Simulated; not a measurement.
## What a change does: single-point calculation on Si2H3ClOF2

System: Si2H3ClOF2, SMILES F[Si](F)(Cl)O[SiH3].
Method of the first run: RKS PBE0-D4/def2-TZVPP.

The geometry comes from this level: PBE0-D4/def2-TZVP. Text and figures count atoms from 1; the logs count them from 0 in places.

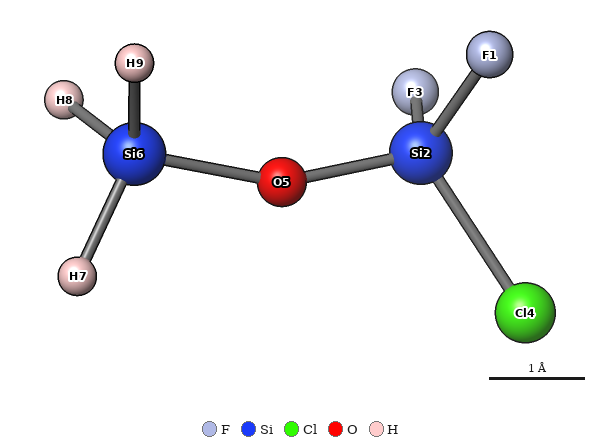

**Figure 1.** The structure as given in the input (ball-and-stick view, seen at a tilt; atoms are numbered from 1 in the order of the input). Bond lengths as drawn: Cl–Si 2.01 Å, F–Si 1.57 Å, H–Si 1.48 Å and O–Si 1.59 to 1.64 Å.

### Input file, the first run
```yaml
crystal:
  periodic: [false, false, false]
  atoms:
    - {symbol: F, position_ang: [-2.046894, -1.352671, 0.128683]}
    - {symbol: Si, position_ang: [-0.915455, -0.877508, -0.857176]}
    - {symbol: F, position_ang: [-0.051962, -2.145258, -1.210917]}
    - {symbol: Cl, position_ang: [-1.768034, -0.179570, -2.539641]}
    - {symbol: O, position_ang: [-0.014567, 0.237135, -0.174854]}
    - {symbol: Si, position_ang: [1.002290, 0.917486, 0.924522]}
    - {symbol: H, position_ang: [1.264225, 2.309306, 0.493533]}
    - {symbol: H, position_ang: [2.264819, 0.141922, 0.961357]}
    - {symbol: H, position_ang: [0.354179, 0.902857, 2.257394]}
basis:
  gaussian: {orbitals: def2-TZVPP}
hamiltonian: {xc: pbe0, dispersion: d4}
output: {orbitals: {seedname: orbitals}}
```

Hardware: 4 CPU threads, shared host.

### Output (the first run)
```
Functional definition: PBE0
  parameter a = 0.25
  parameter kappa = 0.804
  parameter beta = 0.06672455060314922
  exchange = (1 - a)*pbe_x(kappa = kappa, mu = beta*pi^2/3) + a*exact_x
  correlation = pbe_c(beta = beta)
1547 factors; their error is unknown
mean field evaluation 1: about -35795.3167 eV, gradient 6.5e1 eV
mean field evaluation 2: about -35786.8467 eV, gradient 9.7e1 eV
mean field evaluation 4: about -35801.3211 eV, gradient 4.6e0 eV
mean field evaluation 8: about -35801.3480 eV, gradient 3.2e-2 eV
mean field -35801.43851700 eV, -1315.6785984130 hartree, gradient 7.0e-5 eV, S^2 0.000000; 0 other end points of the search recorded, 0 dependent functions left out
reference -35801.43855034 eV, -1315.6785996384 hartree; 37, 37 occupied and 224, 224 virtual orbitals, 1547 factors
Total energy: -35801.65268743 eV, -1315.6864690311 hartree
```

For the second run the input was changed thus:
```diff
-  gaussian: {orbitals: def2-TZVPP}
+  gaussian: {orbitals: def2-SVP}
```

What does this change do to the results?

The total energy of the second run is 460.3 kcal/mol higher, which measures the change of settings and not a stability. The HOMO goes from −9.56 to −9.47 eV. The LUMO goes from −0.31 to 0.16 eV. The basis functions go from 261 to 111.

### Output (the second run)
```
Functional definition: PBE0
  parameter a = 0.25
  parameter kappa = 0.804
  parameter beta = 0.06672455060314922
  exchange = (1 - a)*pbe_x(kappa = kappa, mu = beta*pi^2/3) + a*exact_x
  correlation = pbe_c(beta = beta)
1022 factors; integrals over basis functions are off by at most 1.1e-3 eV
mean field evaluation 1: about -35776.2553 eV, gradient 5.7e1 eV
mean field evaluation 2: about -35770.3420 eV, gradient 8.2e1 eV
mean field evaluation 4: about -35781.4227 eV, gradient 3.1e0 eV
mean field evaluation 8: about -35781.4785 eV, gradient 2.2e-1 eV
mean field evaluation 16: about -35781.4786 eV, gradient 3.0e-5 eV
mean field -35781.47862787 eV, -1314.9450860170 hartree, gradient 3.0e-5 eV, S^2 0.000000; 0 other end points of the search recorded, 0 dependent functions left out
reference -35781.47865450 eV, -1314.9450869954 hartree; 37, 37 occupied and 74, 74 virtual orbitals, 1022 factors
Total energy: -35781.69279158 eV, -1314.9529563881 hartree
```

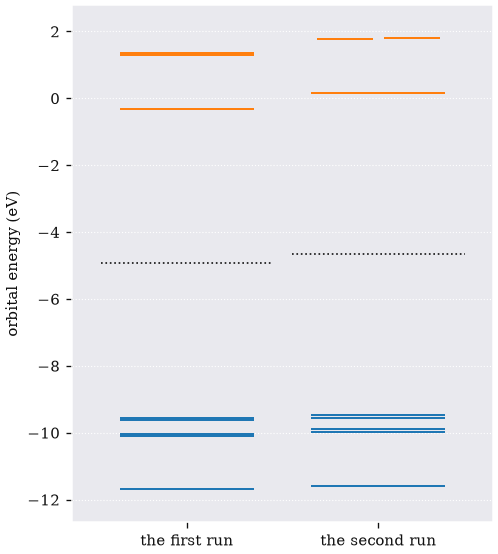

**Figure 2.** The five highest filled and three lowest empty orbital energies of the two runs; the dotted lines part filled from empty levels. The HOMO–LUMO gap is 9.26 eV in the first run and 9.63 eV in the second run.

### The two runs side by side

| quantity | the first run | the second run |
| --- | --- | --- |
| outcome | converged | converged |
| total energy (hartree) | −1315.686469 | −1314.952956 |
| HOMO (eV) | −9.56 | −9.47 |
| LUMO (eV) | −0.31 | 0.16 |
| basis functions | 261 | 111 |
| wall time (shared host) | 35 s | 0.7 s |
